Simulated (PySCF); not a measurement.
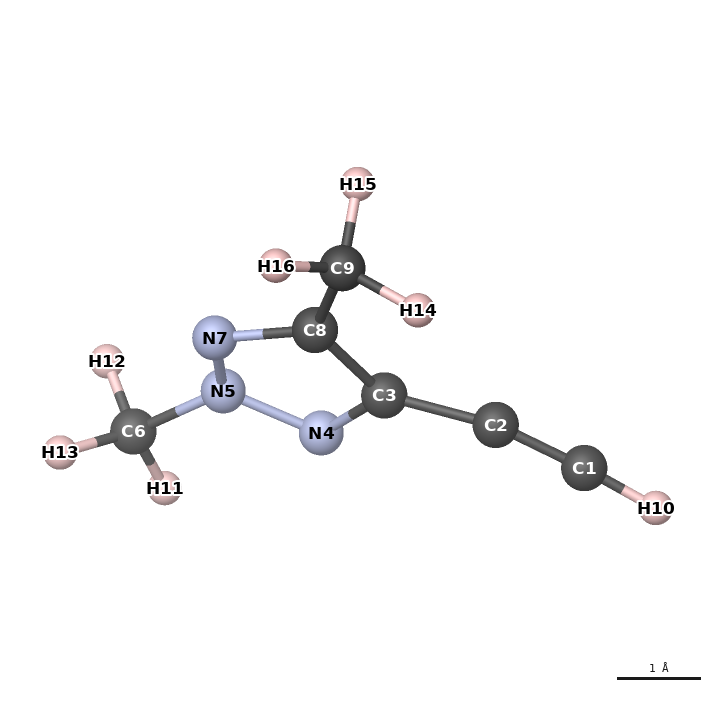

The view is orthographic, and the bar gives the scale. Geometry: a frame of a GFN2-xTB molecular-dynamics simulation, not a minimum.

Give an XYZ file in the frame of the picture: x to the right, y up, z towards the viewer, origin at the mean of the atomic positions.

```xyz
16
C6H7N3
C    3.27  -1.09  -0.02
C    2.19  -0.57   0.10
C    0.83  -0.21  -0.12
N    0.07  -0.67  -1.13
N   -1.13  -0.16  -0.92
C   -2.22  -0.65  -1.69
N   -1.23   0.49   0.25
C   -0.01   0.59   0.72
C    0.32   1.34   1.97
H    4.14  -1.58  -0.12
H   -1.84  -1.34  -2.43
H   -2.54   0.21  -2.26
H   -3.11  -0.91  -1.09
H    1.24   0.82   2.43
H    0.51   2.36   1.66
H   -0.49   1.37   2.66
```

Run time: the PBE0/pcSseg-1 NMR shielding run behind this (16 atoms in its input) took 19 s on one thread of Arm Neoverse V2, with a peak memory of 0.86 GiB. The host was shared, so the time is rough.
